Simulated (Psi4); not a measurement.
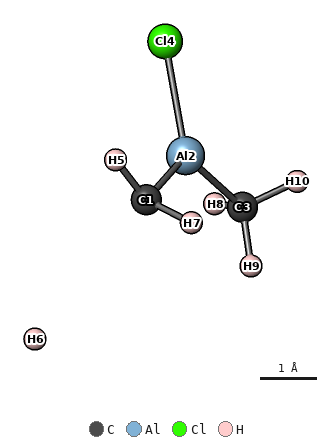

**Figure 1.** The structure as given in the input (ball-and-stick view, seen at a tilt; atoms are numbered from 1 in the order of the input). Sticks mark near contacts. Bond lengths as drawn: Al–C 1.94 Å, Al–Cl 2.11 Å and C–H 1.09 to 1.10 Å.

# C₂H₆AlCl: single-point calculation (part 1 of 2)

C₂H₆AlCl, computed with HF/def2-SVP, UHF (Psi4 1.11).

**Output**
```
h
    h
    h

    -----------------------------------------------------------------------

    Memory:     1.5 GiB
    Threads:    1
                ecpint, einsums, f̶o̶r̶t̶e̶, gauxc, gcp, g̶d̶m̶a̶, geometric, g̶p̶u̶_̶d̶f̶c̶c̶,
                i̶n̶t̶e̶g̶r̶a̶t̶o̶r̶x̶x̶, i̶p̶i̶, libefp, m̶d̶i̶, m̶p̶2̶d̶, m̶r̶c̶c̶, ooo,
                o̶p̶e̶n̶f̶e̶r̶m̶i̶o̶n̶p̶s̶i̶4̶, pcmsolver, p̶s̶i̶4̶f̶o̶c̶k̶c̶i̶, p̶s̶i̶x̶a̶s̶,
                p̶y̶e̶i̶n̶s̶u̶m̶s̶, r̶e̶s̶p̶, s̶i̶m̶i̶n̶t̶, s̶n̶s̶m̶p̶2̶,
                v̶2̶r̶d̶m̶_̶c̶a̶s̶s̶c̶f̶

   => Loading Basis Set <=

    Name: DEF2-SVP
    Role: ORBITAL
    Keyword: BASIS

         ---------------------------------------------------------
                                   SCF
                              UHF Reference
                        1 Threads,   1525 MiB Core
         ---------------------------------------------------------

  ==> Geometry <==

    Molecular point group: c1
    Full point group: C1

    Geometry (in Angstrom), charge = 0, multiplicity = 1:

       Center              X                  Y                   Z               Mass
    ------------   -----------------  -----------------  -----------------  -----------------
         C           -0.051894184101     2.172140806011    -0.426164496287    12.000000000000
         AL           0.213505815899     0.367340806011     0.240635503713    26.981538530000
         C            1.208005815899    -0.118259193989     1.836535503713    12.000000000000
         CL          -0.646494184101    -1.224259193989    -0.852364496287    34.968852682000
         H           -0.655594184101     2.197740806011    -1.335264496287     1.007825032230
         H           -1.529408184101     4.041757806011     1.835256503713     1.007825032230
         H            0.909605815899     2.649540806011    -0.642964496287     1.007825032230
         H            0.568205815899    -0.657259193989     2.542335503713     1.007825032230
         H            1.624505815899     0.750640806011     2.351835503713     1.007825032230
         H            2.032705815899    -0.793559193989     1.588235503713     1.007825032230

  Running in c1 symmetry.

  Rotational constants: A =      0.15620  B =      0.09486  C =      0.06286 [cm^-1]
  Rotational constants: A =   4682.77257  B =   2843.88419  C =   1884.45923 [MHz]
  Nuclear repulsion =  185.443018688276368

  Charge       = 0
  Multiplicity = 1
  Electrons    = 48
  Nalpha       = 24
  Nbeta        = 24

  ==> Algorithm <==

  SCF Algorithm Type is DF.
  DIIS enabled.
  MOM disabled.
  Fractional occupation disabled.
  Guess Type is SAD.
  Energy threshold   = 1.00e-06
  Density threshold  = 1.00e-06
  Integral threshold = 1.00e-12

  ==> Primary Basis <==

  Basis Set: DEF2-SVP
    Blend: DEF2-SVP
    Number of shells: 46
    Number of basis functions: 94
    Number of Cartesian functions: 98
    Spherical Harmonics?: true
    Max angular momentum: 2

   => Loading Basis Set <=

    Name: (DEF2-SVP AUX)
    Role: JKFIT
    Keyword: DF_BASIS_SCF

  ==> Integral Setup <==

  DFHelper Memory: AOs need 0.036 GiB; user supplied 1.118 GiB.
  SCF_SUBTYPE=INCORE selected. In-core MEM_DF algorithm will be used.
  Using in-core AOs.

  ==> MemDFJK: Density-Fitted J/K Matrices <==

    J tasked:                   Yes
    K tasked:                   Yes
    wK tasked:                   No
    Memory [MiB]:              1144
    Algorithm:                 Core
    Schwarz Cutoff:           1E-12
    Mask sparsity (%):       5.2965
    Fitting Condition:        1E-10

   => Auxiliary Basis Set <=

  Basis Set: (DEF2-SVP AUX)
    Blend: DEF2-UNIVERSAL-JKFIT
    Number of shells: 162
    Number of basis functions: 514
    Number of Cartesian functions: 608
    Spherical Harmonics?: true
    Max angular momentum: 4

  Minimum eigenvalue in the overlap matrix is 1.4035757215E-02.
  Reciprocal condition number of the overlap matrix is 2.6532881888E-03.
    Using symmetric orthogonalization.

  ==> Pre-Iterations <==

  SCF Guess: Superposition of Atomic Densities via on-the-fly atomic UHF (no occupation information).

   -------------------------
    Irrep   Nso     Nmo
   -------------------------
     A         94      94
   -------------------------
    Total      94      94
   -------------------------

  ==> Iterations <==

                           Total Energy        Delta E     RMS |[F,P]|

   @DF-UHF iter SAD:  -779.09601364250625   -7.79096e+02   0.00000e+00
  Mixing beta HOMO/LUMO orbitals (24,25)
   @DF-UHF iter   1:  -779.76993135531393   -6.73918e-01   6.50771e-03 DIIS/ADIIS
   @DF-UHF iter   2:  -779.61734688061733    1.52584e-01   7.63749e-03 DIIS/ADIIS
   @DF-UHF iter   3:  -779.53327825799863    8.40686e-02   9.17793e-03 DIIS/ADIIS
   @DF-UHF iter   4:  -780.13831151288423   -6.05033e-01   1.18322e-03 DIIS/ADIIS
   @DF-UHF iter   5:  -780.16628667267253   -2.79752e-02   1.14987e-03 DIIS/ADIIS
   @DF-UHF iter   6:  -780.18608560817131   -1.97989e-02   8.00703e-04 DIIS/ADIIS
   @DF-UHF iter   7:  -780.19967161392742   -1.35860e-02   9.04641e-04 DIIS/ADIIS
   @DF-UHF iter   8:  -780.17954493670447    2.01267e-02   3.06553e-04 DIIS/ADIIS
   @DF-UHF iter   9:  -780.18050835770941   -9.63421e-04   1.93047e-04 DIIS/ADIIS
   @DF-UHF iter  10:  -780.18218324210318   -1.67488e-03   1.29772e-04 DIIS/ADIIS
   @DF-UHF iter  11:  -780.18341908730724   -1.23585e-03   8.76272e-05 DIIS
   @DF-UHF iter  12:  -780.18360196478352   -1.82877e-04   3.89392e-05 DIIS
   @DF-UHF iter  13:  -780.18367387447745   -7.19097e-05   2.04784e-05 DIIS
   @DF-UHF iter  14:  -780.18367120312075    2.67136e-06   7.12484e-06 DIIS
   @DF-UHF iter  15:  -780.18367153696988   -3.33849e-07   2.82638e-06 DIIS
   @DF-UHF iter  16:  -780.18367166181326   -1.24843e-07   1.14897e-06 DIIS
   @DF-UHF iter  17:  -780.18367168665065   -2.48374e-08   5.23922e-07 DIIS
  Energy and wave function converged.

    Negative totally symmetric eigenvalue detected: -0.285518
    Wavefunction unstable!
    Lowest UHF->UHF stability eigenvalues:
       A -0.285518

    Rotating orbitals by 0.5 * pi / 2 radians along unstable eigenvector.
    Running SCF again with the rotated orbitals.
   @DF-UHF iter  18:  -780.18292135750983   -7.80183e+02   2.79546e-03 DIIS/ADIIS
   @DF-UHF iter  19:  -780.30517332095928   -1.22252e-01   1.20012e-03 DIIS/ADIIS
   @DF-UHF iter  20:  -780.32069553536326   -1.55222e-02   3.95622e-04 DIIS/ADIIS
   @DF-UHF iter  21:  -780.32284965328461   -2.15412e-03   9.42656e-05 DIIS
   @DF-UHF iter  22:  -780.32299410445944   -1.44451e-04   3.81960e-05 DIIS
   @DF-UHF iter  23:  -780.32302105594385   -2.69515e-05   1.88255e-05 DIIS
   @DF-UHF iter  24:  -780.32302899227864   -7.93633e-06   7.75270e-06 DIIS
   @DF-UHF iter  25:  -780.32303028384456   -1.29157e-06   3.51979e-06 DIIS
   @DF-UHF iter  26:  -780.32303059197147   -3.08127e-07   1.55544e-06 DIIS
   @DF-UHF iter  27:  -780.32303066162410   -6.96526e-08   5.19682e-07 DIIS
    Wavefunction stable under totally symmetric rotations.
    Lowest totally symmetric eigenvalue: 0.130337
    Lowest UHF->UHF stability eigenvalues:
       A 0.130337

    Stability analysis over.

  ==> Post-Iterations <==

   @Spin Contamination Metric:   9.998555129E-01
   @S^2 Expected:                0.000000000E+00
   @S^2 Observed:                9.998555129E-01
   @S   Expected:                0.000000000E+00
   @S   Observed:                0.000000000E+00

    Orbital Energies [Eh]
    ---------------------

    Alpha Occupied:

       1A   -104.764886     2A    -58.468620     3A    -11.218850
       4A    -11.206079     5A    -10.528646     6A     -8.002813
       7A     -8.001153     8A     -8.000900     9A     -4.902799
      10A     -3.221640    11A     -3.219854    12A     -3.217759
      13A     -1.059897    14A     -0.918282    15A     -0.841471
      16A     -0.558631    17A     -0.550461    18A     -0.548193
      19A     -0.546227    20A     -0.497363    21A     -0.461594
      22A     -0.459272    23A     -0.454307    24A     -0.406646

    Alpha Virtual:

      25A      0.046039    26A      0.111179    27A      0.140311
      28A      0.197824    29A      0.210396    30A      0.251851
      31A      0.256422    32A      0.260672    33A      0.276445
      34A      0.305006    35A      0.313003    36A      0.472958
      37A      0.513910    38A      0.536538    39A      0.540427
      40A      0.572749    41A      0.606575    42A      0.649543
      43A      0.669885    44A      0.696116    45A      0.735087
      46A      0.770639    47A      0.799446    48A      0.836315
      49A      0.870154    50A      0.888509    51A      0.911133
      52A      0.925433    53A      0.930461    54A      0.933774
      55A      0.970183    56A      0.980955    57A      1.007700
      58A      1.062772    59A      1.074007    60A      1.108622
      61A      1.111410    62A      1.174257    63A      1.235499
      64A      1.252442    65A      1.328312    66A      1.493844
      67A      1.543771    68A      1.572451    69A      1.597820
      70A      1.599740    71A      1.608809    72A      1.628239
      73A      1.655663    74A      1.812703    75A      1.903071
      76A      1.948185    77A      2.033956    78A      2.046031
      79A      2.128576    80A      2.232590    81A      2.248416
      82A      2.253005    83A      2.287213    84A      2.512773
      85A      2.536205    86A      2.587897    87A      2.714909
      88A      2.749643    89A      2.768922    90A      3.035198
      91A      3.113446    92A      3.280883    93A      3.285990
      94A      3.292132

    Beta Occupied:

       1A   -104.765041     2A    -58.468620     3A    -11.242365
       4A    -11.205832     5A    -10.528814     6A     -8.003141
       7A     -8.001384     8A     -8.001114     9A     -4.902806
      10A     -3.222373    11A     -3.219546    12A     -3.217791
      13A     -1.061261    14A     -0.925348    15A     -0.913958
      16A     -0.570526    17A     -0.557458    18A     -0.550196
      19A     -0.547158    20A     -0.477727    21A     -0.462952
      22A     -0.455899    23A     -0.424534    24A     -0.403817

    Beta Virtual:

      25A      0.069585    26A      0.089227    27A      0.113554
      28A      0.191854    29A      0.195089    30A      0.248920
      31A      0.251447    32A      0.256311    33A      0.272311
      34A      0.301402    35A      0.303804    36A      0.474557
      37A      0.514390    38A      0.525578    39A      0.537495
      40A      0.576449    41A      0.618281    42A      0.654972
      43A      0.675863    44A      0.707103    45A      0.749615
      46A      0.767958    47A      0.790454    48A      0.819120
      49A      0.852456    50A      0.865603    51A      0.901869
      52A      0.917001    53A      0.924243    54A      0.930742
      55A      0.955162    56A      0.966619    57A      0.999303
      58A      1.061940    59A      1.072173    60A      1.108092
      61A      1.110039    62A      1.168917    63A      1.231578
      64A      1.251672    65A      1.322101    66A      1.492754
      67A      1.536921    68A      1.558823    69A      1.617847
      70A      1.634071    71A      1.728343    72A      1.730205
      73A      1.740463    74A      1.812675    75A      1.903453
      76A      1.913468    77A      2.033698    78A      2.045130
      79A      2.127966    80A      2.187847    81A      2.231371
      82A      2.252878    83A      2.281605    84A      2.467514
      85A      2.499750    86A      2.580250    87A      2.697403
      88A      2.749775    89A      2.769008    90A      3.035236
      91A      3.099913    92A      3.268837    93A      3.286057
      94A      3.290129

    Final Occupation by Irrep:
              A
    DOCC [    24 ]
    SOCC [     0 ]
    NA   [    24 ]
    NB   [    24 ]

  @DF-UHF Final Energy:  -780.32303066162410

   => Energetics <=

    Nuclear Repulsion Energy =            185.4430186882763678
    One-Electron Energy =               -1447.3461139513340186
    Two-Electron Energy =                 481.5800646014334916
    Total Energy =                       -780.3230306616241023

  UHF NO Occupations:
  HONO-2 :   22  A 1.9989621
  HONO-1 :   23  A 1.9972461
  HONO-0 :   24  A 1.0981863
  LUNO+0 :   25  A 0.9018137
  LUNO+1 :   26  A 0.0027539
  LUNO+2 :   27  A 0.0010379
  LUNO+3 :   28  A 0.0009139

Computation Completed

Properties will be evaluated at   0.000000,   0.000000,   0.000000 [a0]

Properties computed using the SCF density matrix

 Multipole Moments:

 ------------------------------------------------------------------------------------
     Multipole            Electronic (a.u.)      Nuclear  (a.u.)        Total (a.u.)
 ------------------------------------------------------------------------------------
```

Time and hardware: the Psi4 run behind this (10 atoms in its input, one SCF iteration) took 4.2 s of wall time on one thread of AMD EPYC 9R45 (Zen 5). The host was shared, so the time is rough.
